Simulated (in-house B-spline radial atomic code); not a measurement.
# Cs¹⁶⁺: excited configurations

How much energy does it take to promote electrons of Cs¹⁶⁺ to other shells? Each configuration is solved by itself and compared with the reference.

Program: in-house B-spline radial atomic code version 1. Level of theory: non-relativistic Hartree-Fock, average of configuration, point nucleus, basis-set limit. These are calculated values, not measurements, unless marked.

## (1) The atom as given

```
element       : caesium (Z = 55)
charge        : +16
electrons     : 39
configuration : [Kr] 4d3
Hamiltonian   : non-relativistic
nucleus       : point
```

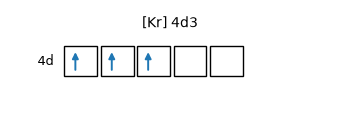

Occupation of the outer shells (arrows by Hund's rule).

The boxes draw the filling by Hund's rule, which heavy ions in jj coupling don't follow; these runs average over all states of the configuration.

Settings, as recorded:

```ini
Z = 55
electrons = 39.0
configuration = [Kr] 4d3
hamiltonian = nr
method = hf
spin_polarised = False
```

From the earlier run of the reference: total energy -7458.643869 hartree. Levels, eight at most:

```
orbital  occupation  energy (eV)  <r> (bohr)
     2s           2     -5769.47      0.1185
     2p           6     -5448.35      0.1010
     3s           2     -1524.93      0.3099
     3p           6     -1386.90      0.3002
     3d          10     -1133.35      0.2713
     4s           2      -559.44      0.6823
     4p           6      -502.29      0.6973
     4d           3      -413.33      0.7229
```

## (2) Configuration [Kr] 4d1 4f1 5p1

Settings, as recorded:

```ini
Z = 55
electrons = 39.0
configuration = [Kr] 4d1 4f1 5p1
hamiltonian = nr
method = hf
spin_polarised = False
```

The program writes no log. Results of the run, from its result record (rounded, main fields):

```text
{
  "status": "converged",
  "iterations": 9,
  "energy [hartree]": {"total": -7449.05893515, "kinetic": 7449.05893607, "nuclear": -17104.8039515, "coulomb": 2375.22983768, "exact_exchange": -168.543757407},
  "orbitals [hartree, bohr; first row names the columns]": [
    ["name", "occ", "eps", "<r>"],
    ["1s", 2.0, -1287.4806, 0.027625],
    ["2s", 2.0, -212.76721, 0.11843],
    ["2p", 6.0, -200.97689, 0.10094],
    ["3s", 2.0, -56.607445, 0.30955],
    ["3p", 6.0, -51.544945, 0.29973],
    ["3d", 10.0, -42.240536, 0.27085],
    ["4s", 2.0, -20.899176, 0.67828],
    ["4p", 6.0, -18.7698, 0.69254],
    ["4d", 1.0, -15.58231, 0.71522],
    ["4f", 1.0, -11.642074, 0.73701],
    ["5p", 1.0, -9.4843724, 1.3211]
  ],
  "sum_r [bohr^k]": {"-1": 310.9964, "1": 14.30892, "2": 9.233842},
  "energy_minus_base [hartree]": 9.58493356
}
```

It took 0.13 s on 1 thread, shared host.

energy_minus_base is the energy less that of the reference run.

## (3) The excitation energies

| net move | configuration | energy above the reference (eV) | largest <r> (bohr) |
| --- | --- | --- | --- |
| 2×4d → 4f, 5p | [Kr] 4d1 4f1 5p1 | 260.82 | 1.32 |

The promotion costs 260.82 eV. These are averages over configurations, without correlation, not spectroscopic levels.
